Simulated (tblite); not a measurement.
**GaBH4O5: geometry relaxation (part 1 of 2)**

The run: geometry relaxation of GaBH4O5, SMILES OB(O)[O][Ga]([OH])[OH]. Method and program: GFN2-xTB geometry optimisation, gas phase (tblite 0.8.0).

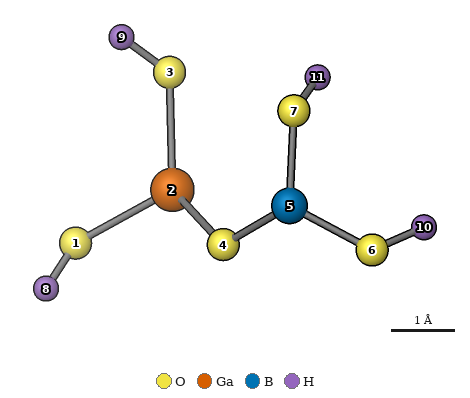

Figure 1. The input geometry (ball-and-stick view, seen at a tilt; atoms are numbered from 1 in the order of the input). Sticks mark near contacts. Bond lengths as drawn: B–O 1.49 to 1.51 Å, Ga–O 1.87 to 1.90 Å and H–O 0.95 to 0.97 Å.

Key numbers:

```csv
quantity,value
outcome,converged
total energy,−681.2746 eV
hardware,"1 CPU thread, shared host"
wall time,1.2 s
peak memory,0.17 GiB
```

The input:
```
{"job": {"kind": "relax", "xc": "GFN2-xTB", "basis": "xTB"}, "charge": 0, "multiplicity": 1}
O     -2.079462     0.804146     3.050250
Ga    -0.884884     0.463720     1.629144
O      0.936385     0.639027     2.020998
O     -1.366286    -0.988290     0.501131
B     -0.451905    -1.611842    -0.511136
O     -0.905218    -1.551049    -1.931132
O      1.029805    -1.397718    -0.291027
H     -2.796005     0.214594     3.319566
H      1.384016     0.387923     2.846522
H     -0.469198    -1.034232    -2.623216
H      1.506163    -0.597335    -0.477945
```

The first line tells a small driver script what to run in tblite; the rest is the geometry in Å.

Command:
```bash
OMP_NUM_THREADS=1 python <driver script> task.json out
```

Output:
```
step      E/eV     max force
  0    -678.23449    5.093
  1    -678.95342    3.644
  2    -679.77145    1.742
  3    -679.98403    1.548
  4    -680.14474    1.233
  5    -680.29470    1.215
  6    -680.37667    0.953
  7    -680.45326    0.697
  8    -680.48712    0.541
  9    -680.51335    0.459
 10    -680.54663    0.575
 11    -680.59464    0.684
 12    -680.64797    0.715
 13    -680.67865    0.651
 14    -680.65715    1.768
 15    -680.71325    0.403
 16    -680.72685    0.323
 17    -680.76373    0.520
 18    -680.78159    0.539
 19    -680.82345    0.653
 20    -680.86438    0.486
 21    -680.90722    0.609
 22    -680.90895    1.533
 23    -680.94264    1.022
 24    -680.96355    0.377
 25    -680.97577    0.347
 26    -681.01559    0.556
 27    -681.02988    0.319
 28    -681.05219    0.295
 29    -681.06011    0.217
 30    -681.06562    0.237
 31    -681.07067    0.259
 32    -681.07690    0.261
 33    -681.08635    0.206
 34    -681.09364    0.198
 35    -681.09730    0.163
 36    -681.09941    0.127
 37    -681.10153    0.206
 38    -681.10462    0.204
 39    -681.10910    0.238
 40    -681.11193    0.164
 41    -681.11388    0.131
 42    -681.11485    0.142
 43    -681.11562    0.109
 44    -681.11625    0.088
 45    -681.11691    0.086
 46    -681.11767    0.097
 47    -681.11868    0.114
 48    -681.11997    0.127
 49    -681.12121    0.099
 50    -681.12196    0.079
 51    -681.12255    0.071
 52    -681.12335    0.077
 53    -681.12446    0.117
 54    -681.12589    0.130
 55    -681.12730    0.107
 56    -681.12850    0.088
 57    -681.12968    0.141
 58    -681.13095    0.133
 59    -681.13253    0.100
 60    -681.13465    0.119
 61    -681.13635    0.140
 62    -681.13916    0.183
 63    -681.14308    0.200
 64    -681.14625    0.208
 65    -681.14832    0.144
 66    -681.15015    0.163
 67    -681.15363    0.296
 68    -681.16010    0.296
 69    -681.17060    0.490
 70    -681.16392    1.113
 71    -681.17993    0.515
 72    -681.17764    0.769
 73    -681.19171    0.185
 74    -681.19695    0.385
 75    -681.20526    0.275
 76    -681.21750    0.450
 77    -681.22416    0.345
 78    -681.22805    0.584
 79    -681.23792    0.335
 80    -681.23803    0.622
 81    -681.24561    0.203
 82    -681.24852    0.299
 83    -681.25342    0.271
 84    -681.26092    0.230
 85    -681.26384    0.167
 86    -681.26715    0.140
 87    -681.26868    0.132
 88    -681.26974    0.095
 89    -681.27038    0.079
 90    -681.27085    0.065
 91    -681.27120    0.049
 92    -681.27142    0.051
 93    -681.27158    0.034
 94    -681.27175    0.035
 95    -681.27197    0.047
 96    -681.27226    0.059
 97    -681.27260    0.054
 98    -681.27290    0.049
 99    -681.27309    0.029
100    -681.27320    0.027
101    -681.27327    0.024
102    -681.27335    0.024
103    -681.27343    0.025
104    -681.27352    0.026
105    -681.27364    0.030
106    -681.27379    0.026
107    -681.27393    0.020
108    -681.27403    0.018
109    -681.27410    0.023
110    -681.27413    0.017
111    -681.27415    0.019
112    -681.27417    0.010
113    -681.27419    0.012
114    -681.27422    0.017
115    -681.27425    0.025
116    -681.27429    0.027
117    -681.27433    0.024
118    -681.27437    0.022
119    -681.27442    0.020
120    -681.27445    0.013
121    -681.27446    0.009
122    -681.27447    0.010
123    -681.27449    0.013
124    -681.27452    0.015
125    -681.27454    0.011
126    -681.27456    0.009
127    -681.27457    0.007
```

Trajectory as extended XYZ (Å, eV, eV/Å), 27 frames, from step=0 to step=127:
```
11
Properties=species:S:1:pos:R:3:forces:R:3 step=0 energy=-678.23449
O    -2.0795    0.8041    3.0503    0.6820  -0.1030  -0.8340
Ga   -0.8849    0.4637    1.6291    0.2910  -1.7230   1.3630
O     0.9364    0.6390    2.0210   -0.6610   0.1510  -0.2040
O    -1.3663   -0.9883    0.5011    1.9990  -0.9830  -1.5840
B    -0.4519   -1.6118   -0.5111    0.9230   4.8060  -1.4110
O    -0.9052   -1.5510   -1.9311    0.1600  -0.4860   2.8090
O     1.0298   -1.3977   -0.2910   -2.8720  -1.5690   0.1440
H    -2.7960    0.2146    3.3196    0.3150   0.1420  -0.4560
H     1.3840    0.3879    2.8465   -0.7100   0.1800  -0.4470
H    -0.4692   -1.0342   -2.6232    0.3100  -0.6040   0.8330
H     1.5062   -0.5973   -0.4779   -0.4360   0.1880  -0.2110
11
Properties=species:S:1:pos:R:3:forces:R:3 step=5 energy=-680.29470
O    -1.9947    0.7652    2.9429    0.2130  -0.1860  -0.0870
Ga   -0.8377    0.1640    1.7712    0.2130  -0.3010   0.3280
O     0.8371    0.6649    1.9830   -0.0780   0.0040  -0.0590
O    -1.2415   -0.9420    0.4578   -0.2450   0.4700  -0.1810
B    -0.4013   -1.2091   -0.5814   -0.4750  -1.0300   0.4340
O    -0.9389   -1.5214   -1.7913   -0.2400   0.7280   0.3910
O     0.9279   -1.4253   -0.2880   -0.2310   0.1090  -0.0840
H    -2.7412    0.2462    3.2419   -0.0600   0.0230  -0.1780
H     1.2877    0.4144    2.7924   -0.1150   0.1330  -0.0610
H    -0.4412   -1.1639   -2.5161    0.2780  -0.3770  -0.4260
H     1.4471   -0.6641   -0.4791    0.7400   0.4280  -0.0770
11
Properties=species:S:1:pos:R:3:forces:R:3 step=10 energy=-680.54663
O    -1.9424    0.7117    2.9294    0.0160  -0.1210   0.2960
Ga   -0.7816    0.0233    1.8583   -0.1090  -0.0100  -0.4030
O     0.8184    0.6746    1.9612    0.2000  -0.0660   0.0330
O    -1.2953   -0.8674    0.4346   -0.0670  -0.1550   0.3800
B    -0.4363   -1.2312   -0.5492   -0.0770   0.5640  -0.0810
O    -0.9892   -1.3633   -1.7635   -0.0540   0.0870  -0.3950
O     0.9087   -1.3706   -0.2914    0.0830  -0.1440   0.2640
H    -2.7470    0.2628    3.1772   -0.1580  -0.0010  -0.1010
H     1.2574    0.4591    2.7810    0.1870   0.1730   0.1380
H    -0.4010   -1.3115   -2.5160    0.0690  -0.3220  -0.0070
H     1.5117   -0.6586   -0.4885   -0.0900  -0.0040  -0.1230
11
Properties=species:S:1:pos:R:3:forces:R:3 step=15 energy=-680.71325
O    -1.9065    0.6184    3.0189    0.3290  -0.2280  -0.0500
Ga   -0.7588   -0.0134    1.8450    0.0460   0.2390   0.0970
O     0.8722    0.6490    1.9637   -0.2170  -0.2080  -0.0060
O    -1.3492   -0.9074    0.4421   -0.0240   0.2450   0.0360
B    -0.4741   -1.1182   -0.5731    0.0750  -0.1800   0.0590
O    -0.9771   -1.1949   -1.8220    0.2030  -0.0920   0.0660
O     0.8593   -1.3213   -0.2312   -0.2400   0.2450   0.0960
H    -2.7951    0.2776    3.0970   -0.0720  -0.0370  -0.1090
H     1.2970    0.5523    2.8153   -0.0080   0.1380   0.0600
H    -0.3763   -1.5246   -2.4902    0.0230   0.0700  -0.0440
H     1.5120   -0.6886   -0.5324   -0.1150  -0.1920  -0.2060
11
Properties=species:S:1:pos:R:3:forces:R:3 step=20 energy=-680.86438
O    -1.8416    0.4272    3.1178   -0.1390   0.0490   0.0640
Ga   -0.7428    0.0457    1.8295   -0.0520  -0.4220  -0.0800
O     0.8942    0.5460    2.0028    0.2460   0.1340  -0.1600
O    -1.4142   -0.8205    0.4271   -0.1990   0.1670  -0.0970
B    -0.5129   -1.0985   -0.5493   -0.0290   0.2980   0.0720
O    -0.8963   -1.1636   -1.8381   -0.1880  -0.3620  -0.2650
O     0.7795   -1.1825   -0.1100    0.4010   0.1690  -0.1420
H    -2.7806    0.2922    2.9797    0.0840  -0.0360   0.0040
H     1.3032    0.6998    2.8481   -0.0820   0.1200   0.2530
H    -0.3399   -1.6042   -2.4888   -0.0150   0.2610   0.3240
H     1.4548   -0.8126   -0.6856   -0.0290  -0.3790   0.0260
11
Properties=species:S:1:pos:R:3:forces:R:3 step=25 energy=-680.97577
O    -1.8168    0.3480    3.1465    0.0290  -0.0060   0.0040
Ga   -0.7166   -0.0392    1.8489    0.1310   0.1020   0.0350
O     0.9176    0.5272    2.0099    0.0890   0.0410   0.0950
O    -1.4550   -0.7139    0.3871    0.0370   0.0120   0.0730
B    -0.5225   -1.0298   -0.5392   -0.1780   0.0220  -0.1350
O    -0.9133   -1.2176   -1.8137   -0.1870  -0.0930  -0.0730
O     0.7711   -1.0988   -0.0906   -0.1920   0.0520  -0.2010
H    -2.7441    0.2951    2.9169   -0.0630  -0.0620   0.0620
H     1.2489    0.7816    2.8689   -0.0980   0.0910   0.1190
H    -0.3007   -1.5893   -2.4442    0.1520   0.0450   0.0060
H     1.4348   -0.9343   -0.7572    0.2810  -0.2040   0.0140
11
Properties=species:S:1:pos:R:3:forces:R:3 step=30 energy=-681.06562
O    -1.7978    0.2947    3.1661    0.0020   0.0550  -0.1310
Ga   -0.6789    0.0119    1.8436    0.0640  -0.0810  -0.1050
O     0.9761    0.5187    2.0745   -0.0760   0.0470   0.1400
O    -1.4578   -0.6436    0.3729   -0.0360   0.0270   0.0360
B    -0.5764   -1.0139   -0.5797    0.1010   0.0270  -0.0170
O    -0.9673   -1.3455   -1.8282    0.0710   0.0860  -0.0150
O     0.7293   -1.0134   -0.1612    0.1250   0.0540  -0.0850
H    -2.7249    0.2605    2.9183    0.0940  -0.0730   0.0840
H     1.1823    0.8713    2.9403   -0.0350   0.0400   0.0420
H    -0.2370   -1.5005   -2.4284   -0.1250  -0.0980  -0.0700
H     1.4559   -1.1111   -0.7850   -0.1850  -0.0850   0.1200
11
Properties=species:S:1:pos:R:3:forces:R:3 step=35 energy=-681.09730
O    -1.7606    0.2745    3.1343    0.0670   0.0540   0.0240
Ga   -0.6379   -0.0051    1.8188   -0.0440   0.0490   0.0310
O     0.9852    0.5296    2.1553    0.0560  -0.0220  -0.0950
O    -1.4640   -0.6140    0.3515    0.0500   0.0630  -0.0710
B    -0.5830   -0.9753   -0.6045    0.0060  -0.0250   0.0130
O    -0.9686   -1.3231   -1.8471    0.0360  -0.0280  -0.1020
O     0.7213   -0.9582   -0.1806   -0.0660  -0.0240   0.1350
H    -2.6938    0.2140    2.9325   -0.0140  -0.0750   0.0050
H     1.1393    0.9485    3.0004   -0.0950   0.0100   0.0900
H    -0.2575   -1.5500   -2.4502   -0.1430   0.0090   0.0370
H     1.4230   -1.2118   -0.7773    0.1480  -0.0120  -0.0680
11
Properties=species:S:1:pos:R:3:forces:R:3 step=40 energy=-681.11193
O    -1.7436    0.3286    3.1120   -0.0380  -0.0160   0.0940
Ga   -0.6298    0.0106    1.8057    0.0720   0.0750  -0.0680
O     0.9937    0.5496    2.1671   -0.0440  -0.0010   0.0300
O    -1.4406   -0.5870    0.3296   -0.0680   0.0150   0.0040
B    -0.5683   -0.9835   -0.6198   -0.0150   0.0710   0.0160
O    -0.9872   -1.3262   -1.8541   -0.0220   0.0420   0.1430
O     0.7319   -0.9767   -0.1795   -0.0180  -0.0810  -0.0130
H    -2.6751    0.1581    2.9707    0.0340  -0.0160  -0.0130
H     1.0760    0.9444    3.0369   -0.0280  -0.0120  -0.0240
H    -0.3074   -1.5544   -2.4822    0.0870  -0.0710  -0.1200
H     1.4537   -1.2345   -0.7533    0.0400  -0.0070  -0.0490
11
Properties=species:S:1:pos:R:3:forces:R:3 step=45 energy=-681.11691
O    -1.7340    0.3242    3.1235   -0.0160  -0.0310  -0.0020
Ga   -0.6275    0.0347    1.7963   -0.0260  -0.0140  -0.0140
O     0.9944    0.5509    2.1774   -0.0020   0.0340  -0.0070
O    -1.4452   -0.5655    0.3216    0.0680   0.0520  -0.0070
B    -0.5659   -0.9711   -0.6197    0.0280  -0.0330  -0.0390
O    -0.9804   -1.3190   -1.8525   -0.0260   0.0120  -0.0420
O     0.7345   -0.9925   -0.1782   -0.0100  -0.0180   0.0180
H    -2.6609    0.1383    2.9711    0.0190  -0.0020   0.0100
H     1.0520    0.9508    3.0462    0.0040  -0.0010   0.0060
H    -0.3178   -1.5738   -2.4945    0.0010  -0.0040   0.0720
H     1.4544   -1.2481   -0.7581   -0.0400   0.0050   0.0030
11
Properties=species:S:1:pos:R:3:forces:R:3 step=50 energy=-681.12196
O    -1.7107    0.2814    3.1392    0.0030  -0.0370  -0.0410
Ga   -0.6173    0.0453    1.7903    0.0370   0.0300   0.0270
O     0.9936    0.5759    2.1974    0.0020   0.0330  -0.0460
O    -1.4284   -0.4863    0.2938   -0.0350   0.0160  -0.0200
B    -0.5653   -0.9460   -0.6355   -0.0150   0.0230   0.0220
O    -0.9871   -1.2942   -1.8656    0.0310  -0.0100  -0.0120
O     0.7289   -1.0205   -0.1829   -0.0200  -0.0090   0.0450
H    -2.6345    0.1047    2.9668   -0.0680  -0.0120   0.0380
H     1.0066    0.9780    3.0670    0.0450  -0.0070   0.0160
H    -0.3210   -1.6212   -2.4695   -0.0160  -0.0010  -0.0170
H     1.4385   -1.2881   -0.7678    0.0350  -0.0260  -0.0120
11
Properties=species:S:1:pos:R:3:forces:R:3 step=55 energy=-681.12730
O    -1.7123    0.2255    3.1367   -0.0120   0.0100   0.0430
Ga   -0.6099    0.0706    1.7865   -0.0600  -0.0420  -0.0780
O     0.9960    0.6239    2.1857   -0.0400   0.0320   0.0050
O    -1.4236   -0.4250    0.2697    0.0380   0.0360   0.0010
B    -0.5653   -0.9251   -0.6416    0.0160   0.0020  -0.0020
O    -0.9752   -1.2622   -1.8804   -0.0150  -0.0040   0.0500
O     0.7192   -1.0626   -0.1671    0.0120   0.0130  -0.0380
H    -2.6467    0.0803    2.9868    0.0390  -0.0310  -0.0180
H     1.0183    0.9799    3.0759    0.0500  -0.0090  -0.0260
H    -0.3265   -1.6678   -2.4539    0.0160   0.0220  -0.0260
H     1.4294   -1.3085   -0.7651   -0.0440  -0.0290   0.0880
```

Hardware used: one thread of Arm Neoverse V2. The machine was shared with other jobs.
